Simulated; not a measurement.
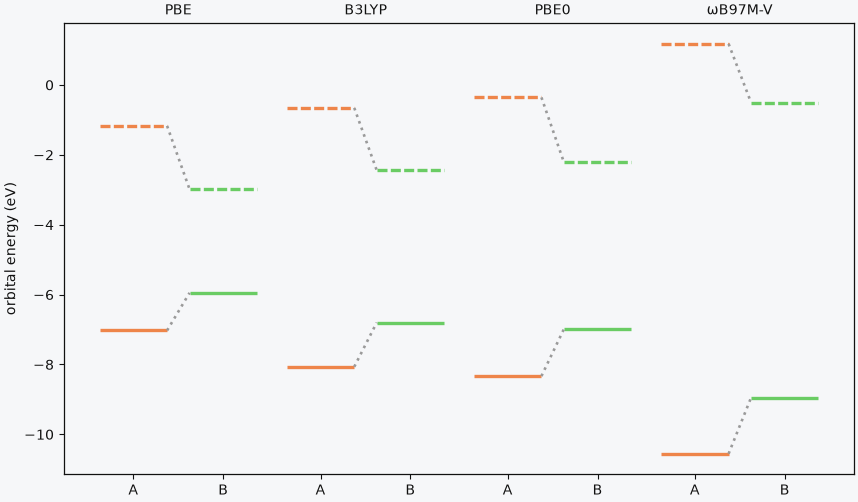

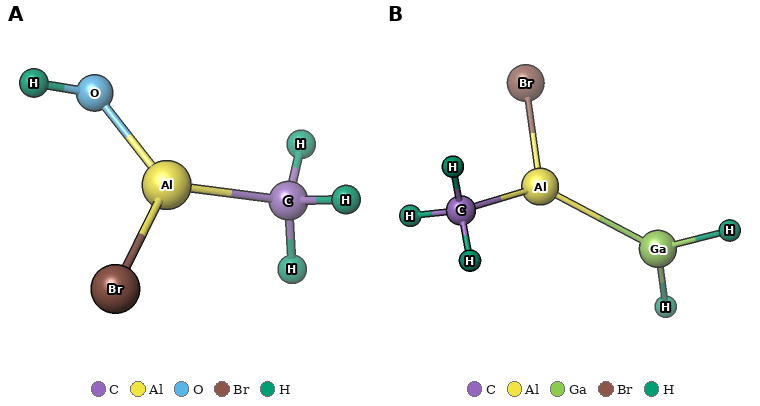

One change: A, CH₄AlBrO (SMILES [CH3][Al]([OH])[Br]), becomes B, CH₅AlBrGa (SMILES [CH3][Al]([GaH2])[Br]). OH on Al is replaced by GaH₂. HOMO (solid) and LUMO (dashed) computed in def2-TZVPP at PBE0-D4/def2-TZVP geometries, both minima by their frequencies, gas phase. Empty levels above zero depend strongly on the basis.

### What does the change do to HOMO and LUMO?

PBE: the HOMO rises by 1.08 eV, the LUMO falls by 1.81 eV, and the separation goes from 5.85 to 2.96 eV. B3LYP: the HOMO rises by 1.27 eV, the LUMO falls by 1.79 eV, and the separation goes from 7.41 to 4.36 eV. PBE0: the HOMO rises by 1.35 eV, the LUMO falls by 1.86 eV, and the separation goes from 7.98 to 4.77 eV. ωB97M-V: the HOMO rises by 1.61 eV, the LUMO falls by 1.68 eV, and the separation goes from 11.73 to 8.44 eV.

### Do the functionals agree on the effect?

They agree on the direction for both levels; the HOMO shift lies between 1.08 and 1.61 eV and the LUMO shift between −1.86 and −1.68 eV, while the separations themselves differ by up to 5.9 eV between functionals.
